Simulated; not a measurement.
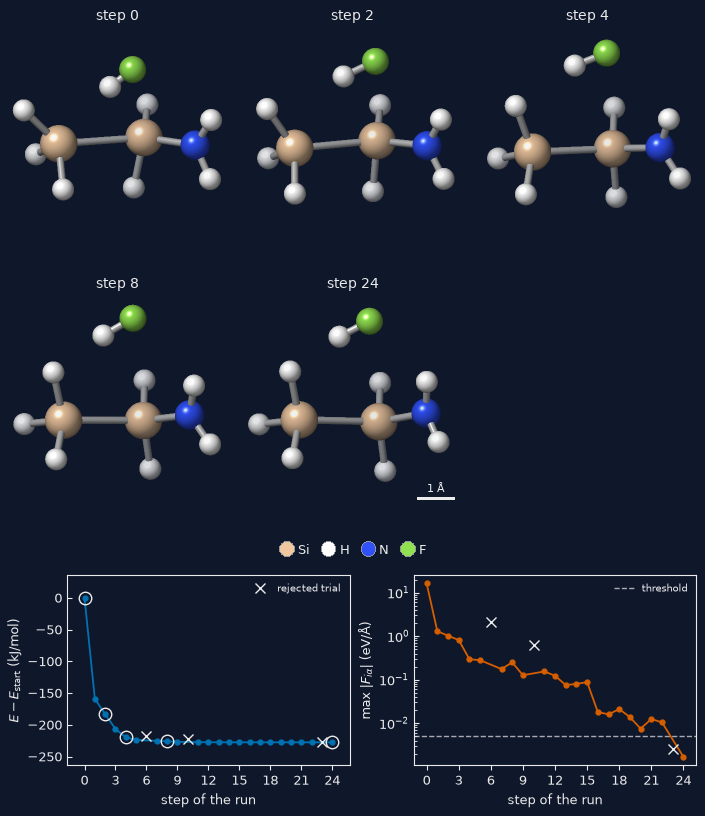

Frames of a relaxation of Si2NH8F (started from a transition state, displaced along its imaginary mode), marked on the history of the run. Style: ball-and-stick. Shown at a tilt.

All numbers below come from RKS PBE0-D4/def2-TZVP. (force threshold 0.005 eV/Å; at most 200 steps)

**What happens along the run?**

The energy falls by 227.6 kJ/mol in 21 accepted moves (24 points after the start). The largest force component goes from 16 to 0.0017 eV/Å. The line search rejected the trial steps at points 6, 10, 23 of the run, counted from 0. An H atom moves most after the best rigid fit: 0.91 Å. Largest moves by element: H 0.91 Å, F 0.87 Å, Si 0.54 Å, N 0.21 Å. Near-neighbour distances that change, for instance: F–Si 2.179 → 3.502 Å, H–Si 1.985 → 3.254 Å, H–Si 2.099 → 2.732 Å, F–H 0.771 → 0.931 Å. Bond angles that change, for instance: Si–Si–H 135.7° → 110.7°, Si–Si–H 82.6° → 107.2°, Si–Si–H 96.2° → 113.5°. Cost: 2.3 min on 4 threads of Intel Xeon @ 2.50GHz (shared host). From step 0 to 2: H and F atoms move most (0.32 Å), energy −183.3 kJ/mol. From step 2 to 4: an H atom moves most (0.39 Å), energy −36.4 kJ/mol. From step 4 to 8: the F atom moves most (0.29 Å), energy −6.36 kJ/mol. From step 8 to 24: an H atom moves most (0.26 Å), energy −1.53 kJ/mol.

```json
{"step": "0", "E − E(0), kJ/mol": "0.00", "largest force component, eV/Å": "16.3416", "note": ""}
{"step": "1", "E − E(0), kJ/mol": "-158.91", "largest force component, eV/Å": "1.3037", "note": ""}
{"step": "2", "E − E(0), kJ/mol": "-183.30", "largest force component, eV/Å": "1.0256", "note": ""}
{"step": "3", "E − E(0), kJ/mol": "-206.42", "largest force component, eV/Å": "0.8170", "note": ""}
{"step": "4", "E − E(0), kJ/mol": "-219.68", "largest force component, eV/Å": "0.2955", "note": ""}
{"step": "5", "E − E(0), kJ/mol": "-223.67", "largest force component, eV/Å": "0.2809", "note": ""}
{"step": "6", "E − E(0), kJ/mol": "-217.37", "largest force component, eV/Å": "2.1535", "note": "rejected"}
{"step": "7", "E − E(0), kJ/mol": "-225.30", "largest force component, eV/Å": "0.1755", "note": ""}
{"step": "8", "E − E(0), kJ/mol": "-226.05", "largest force component, eV/Å": "0.2507", "note": ""}
{"step": "9", "E − E(0), kJ/mol": "-226.77", "largest force component, eV/Å": "0.1266", "note": ""}
{"step": "10", "E − E(0), kJ/mol": "-222.11", "largest force component, eV/Å": "0.6296", "note": "rejected"}
{"step": "11", "E − E(0), kJ/mol": "-227.28", "largest force component, eV/Å": "0.1549", "note": ""}
{"step": "12", "E − E(0), kJ/mol": "-227.46", "largest force component, eV/Å": "0.1235", "note": ""}
{"step": "13", "E − E(0), kJ/mol": "-227.48", "largest force component, eV/Å": "0.0753", "note": ""}
{"step": "14", "E − E(0), kJ/mol": "-227.53", "largest force component, eV/Å": "0.0800", "note": ""}
{"step": "15", "E − E(0), kJ/mol": "-227.54", "largest force component, eV/Å": "0.0881", "note": ""}
{"step": "16", "E − E(0), kJ/mol": "-227.56", "largest force component, eV/Å": "0.0181", "note": ""}
{"step": "17", "E − E(0), kJ/mol": "-227.57", "largest force component, eV/Å": "0.0160", "note": ""}
{"step": "18", "E − E(0), kJ/mol": "-227.57", "largest force component, eV/Å": "0.0211", "note": ""}
{"step": "19", "E − E(0), kJ/mol": "-227.57", "largest force component, eV/Å": "0.0138", "note": ""}
{"step": "20", "E − E(0), kJ/mol": "-227.58", "largest force component, eV/Å": "0.0075", "note": ""}
{"step": "21", "E − E(0), kJ/mol": "-227.58", "largest force component, eV/Å": "0.0125", "note": ""}
{"step": "22", "E − E(0), kJ/mol": "-227.58", "largest force component, eV/Å": "0.0104", "note": ""}
{"step": "23", "E − E(0), kJ/mol": "-227.58", "largest force component, eV/Å": "0.0025", "note": "rejected"}
{"step": "24", "E − E(0), kJ/mol": "-227.58", "largest force component, eV/Å": "0.0017", "note": ""}
```
